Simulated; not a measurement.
# H$_{3}$NSi···HCl: what the fields show

```tsv
atom	x (Å)	y (Å)	z (Å)
Si	-0.2609	0.6239	0.9480
Cl	1.0678	-2.2593	-1.3860
N	-0.1945	0.3084	-0.6161
H	0.4773	-1.0659	-1.0889
H	-0.8358	1.8311	1.5901
H	0.2998	-0.3694	1.8792
H	-0.5537	0.9313	-1.3263
```

The product side of a reaction path; geometry: PBE0-D4/def2-TZVP.

The calculation used an electronic-structure code, RKS PBE0-D4/def2-TZVPP.

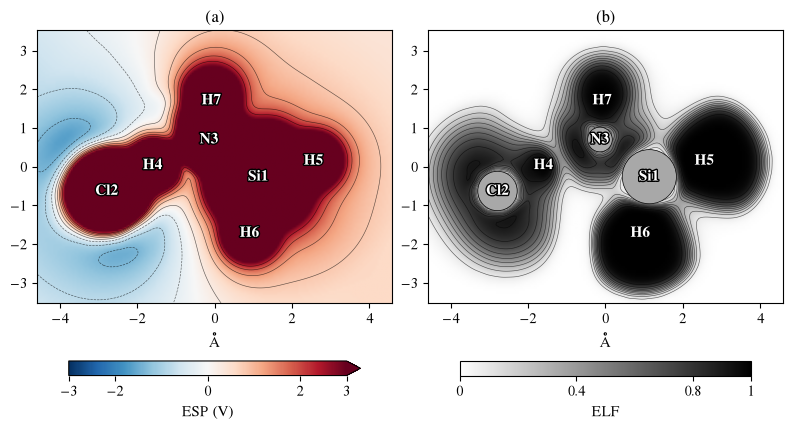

Figure 1. (a) molecular electrostatic potential; (b) electron localisation function on the molecular plane. Grey discs cover the atomic cores in the ELF map.

### Read the bonding off the picture.

Atoms in the plane: Si, Cl, N and H.
N3···H4 (1.60 Å): the ELF climbs to about 0.90 towards the hydrogen, whose own shell it is.
Si–N (1.60 Å): the ELF peaks at about 0.85 between the atoms (a short, strongly polar bond).
N–H (1.01 Å): the ELF climbs to about 1 towards the hydrogen (a covalent bond by its length).
Cl–H (1.36 Å): the ELF climbs to about 1 towards the hydrogen; an ordinary covalent bond to hydrogen.
Si–H (1.47 Å): the ELF climbs to about 1 towards the hydrogen.
The ELF also peaks beside Cl2, away from the bonds: lone-pair regions.
Outside the dense part of the complex the potential is most negative (−1.6 V) near Cl2.

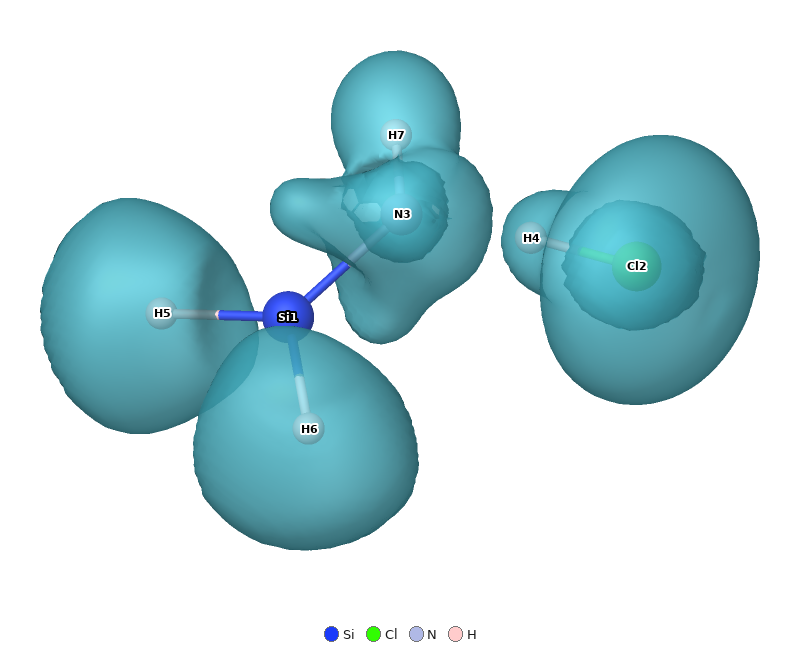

Figure 2. Isosurface of the electron localisation function at 0.75 (cyan), seen at a tilt. Only the valence region is drawn (cores and ρ < 0.01 e/Å³ removed).

### Describe the localisation domains.

The ELF exceeds this value in two regions around hydrogen nuclei, one joined region spread over several atoms (Cl, H), in which their bonds and any lone pairs are merged and one joined region spread over several atoms (H, N, Si), in which their bonds and any lone pairs are merged.

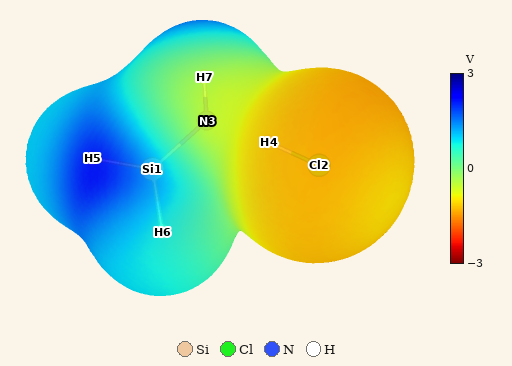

Figure 3. The electrostatic potential painted on the density surface at 0.001 e/bohr³, seen at a tilt; the colour scale runs from red (negative) to blue (positive).

### Where is the surface potential most negative and most positive?

The most negative region (about −1.4 V) lies over Cl2, the most positive (about +2.2 V) over Si1.

The PBE0-D4/def2-TZVPP run behind this (7 atoms in its input) took 2.3 s of wall time on 2 threads of Arm Neoverse V2. The command was `dft run in.yaml --threads 2 --pin off --events-out ev --progress --plain --max-ram 4352MiB`. The host was shared, and the program was a development build.
